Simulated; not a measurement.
# AlCl3H2O: what the fields show

| atom | x (Å) | y (Å) | z (Å) |
| --- | --- | --- | --- |
| Al | -0.7330 | 0.3200 | 0.0965 |
| O | 1.1751 | -0.1136 | -0.0548 |
| Cl | -1.2425 | -0.1947 | -1.9001 |
| Cl | -0.8300 | 2.3504 | 0.6316 |
| H | 1.4181 | -0.8169 | 0.5731 |
| Cl | -1.1730 | -1.1107 | 1.6033 |
| H | 1.3854 | -0.4346 | -0.9496 |

Level of theory: RKS r2SCAN/def2-SVP.

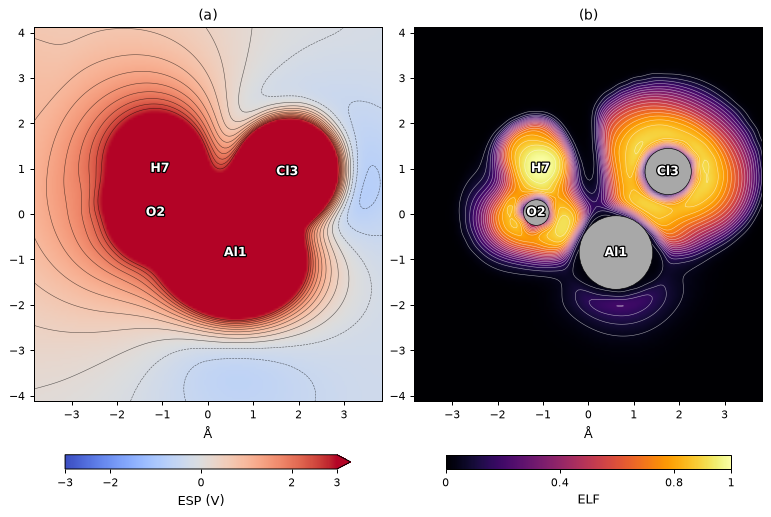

Figure 1. (a) electrostatic potential; (b) electron localisation function on the plane of atoms Al1, O2 and H7. Grey discs cover the atomic cores in the ELF map.

Q: What does the map show?

A: The plane passes through Al, O, Cl and H nuclei. Al–O (1.96 Å): the ELF peaks at about 0.90 in the valence shell of O, 0.7 Å from its nucleus, and is about 0.50 at the midpoint. Al–Cl (2.12 Å): the ELF peaks at about 0.90 in the valence shell of Cl, 0.9 Å from its nucleus, and is about 0.80 at the midpoint. O–H (0.97 Å): the ELF climbs to about 1 towards the hydrogen, as it does in any bond to H (a covalent bond by its length). The ELF also peaks beside Cl3, away from the bonds: lone-pair regions. In this plane, outside the dense part of the molecule, the potential is most negative (−0.8 V) near Cl3.

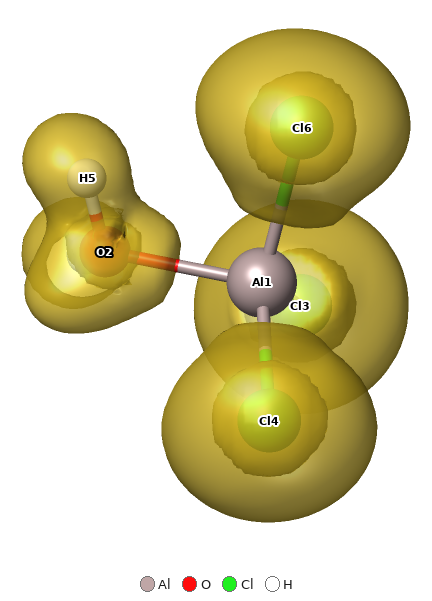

Figure 2. Isosurface of the electron localisation function at 0.75 (yellow), seen at an oblique angle. Core shells and regions of very low density are left out.

Q: What do the ELF domains correspond to?

A: The ELF exceeds this value in three regions on Cl in which the atom's valence shell and bonds are merged and one joined region spread over several atoms (H, O), in which their bonds and any lone pairs are merged.


 Al–Cl (2.10 Å): the ELF peaks at about 0.90 in the valence shell of Cl, 1.0 Å from its nucleus, and is about 0.85 at the midpoint.

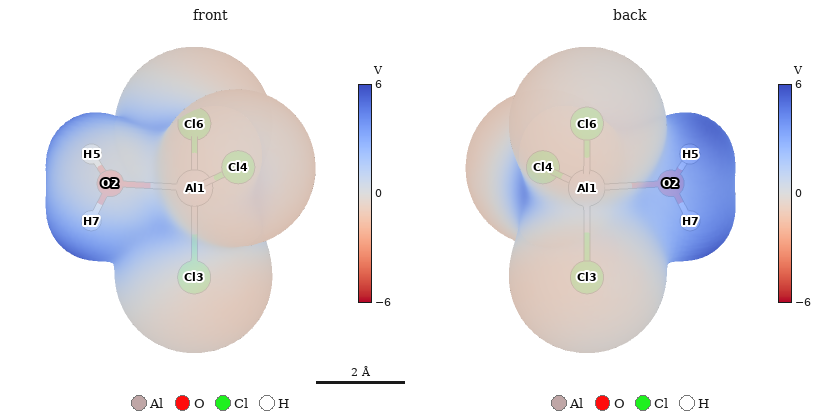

Figure 3. The molecular electrostatic potential painted on the density surface at 0.004 e/bohr³, seen from the front and from behind; the colour scale runs from red (negative) to blue (positive).

Q: Where is the surface potential most negative and most positive?

A: The most negative region (about −0.9 V, or −21 kcal/mol for a unit charge) lies over Cl4, the most positive (about +5.1 V, or +118 kcal/mol for a unit charge) over H5 and H7.

The r2SCAN/def2-SVP relaxation behind this (7 atoms in its input) needed 24 s of wall time on 2 threads of Intel Xeon at 2.8 GHz (Skylake/Cascade Lake), with a peak memory of 0.18 GiB. Launch command: `dft run input.yaml --threads 2 --pin off --max-ram 3072MiB --backend cpu --events-out ev --progress --plain --runs-dir out`. The host was shared, so the time is rough. The program was a development build.
